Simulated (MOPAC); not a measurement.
## Run report: Si3NH8, excited-state calculation

- system: Si3NH8, multiplicity 2
- method: PM6-DH+, ROHF, dispersion DH+, COSMO solvent acetonitrile (MOPAC 23.2.5)

The geometry comes from this level: GFN2-xTB.

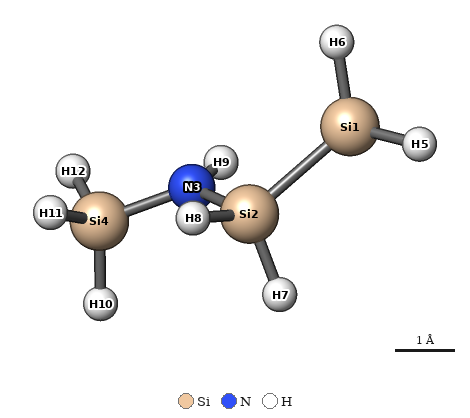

The structure as given in the input (ball-and-stick view, seen at a tilt; atoms are numbered from 1 in the order of the input).

### Input file (input.mop)
```
ITRY=63 RHF MECI C.I.=(30,1) EPS=35.7 DOUBLET 1SCF PM6-DH+ AUX(PRECISION=6) T=10M THREADS=1
PM6-DH+ excited

Si    -2.027950 1     1.703800 1     0.403210 1
Si    -0.805110 1     0.103080 1    -0.649810 1
N      0.474760 1    -0.279620 1     0.469200 1
Si     1.882450 1    -1.237640 1     0.183960 1
H     -3.367420 1     2.005890 1    -0.113940 1
H     -1.458770 1     3.014700 1     0.741040 1
H     -1.637320 1    -1.090080 1    -0.907770 1
H     -0.094810 1     0.375190 1    -1.910270 1
H      0.242950 1    -0.160000 1     1.442350 1
H      1.552510 1    -2.656180 1    -0.001190 1
H      2.516700 1    -0.719590 1    -1.026540 1
H      2.722010 1    -1.059540 1     1.369750 1
```

Machine: 1 thread of Arm Neoverse N1, 54 GiB of memory available, shared host.

Command:
```bash
mopac input.mop
```

### What the program printed
```
MOPAC v23.2.5
PM6-DH+ CALCULATION RESULTS

 *  PM6-DH+    - CORRECT DISPERSION AND HYDROGEN BOND TERMS USING PM6-DH+
 *  DOUBLET    - SPIN STATE DEFINED AS A DOUBLET
 *  RHF        - RESTRICTED HARTREE-FOCK CALCULATION
 *  C.I.=(N,M) - 1 DOUBLY FILLED LEVELS USED IN A C.I. INVOLVING 30 M.O.'S
 *  EPS=35.7   - USE COSMO IMPLICIT SOLVATION MODEL
 *  1SCF       - DO 1 SCF AND THEN STOP
 *  THREADS=1  - MULTI-THREADING NOT USED
 *  ITRY=      - DO A MAXIMUM OF    63 ITERATIONS FOR SCF
 *  AUX        - OUTPUT AUXILIARY INFORMATION
 *  MECI       - M.E.C.I. WORKING TO BE PRINTED
 *
 *      Maximum size of open space = 29 M.O.s
 *      Size requested: 30
 *

          Maximum size of open space = 29 M.O.s
 *
 *  Errors detected in keywords.  Job stopped here to avoid wasting time.
 *

 *                                                                            *
 *     Error and normal termination messages reported in this calculation     *
 *                                                                            *
 * Maximum size of open space = 29 M.O.s                                      *
 * JOB ENDED NORMALLY                                                         *
 *                                                                            *

 TOTAL JOB TIME:             0.00 SECONDS

 == MOPAC DONE ==
```

### What the run reported

| quantity | value |
| --- | --- |
| outcome | refused by the program |

### What went wrong

Some settings of this run were drawn to be unusual or wrong. The program refused the input: “Maximum size of open space = 29 M.O.s”
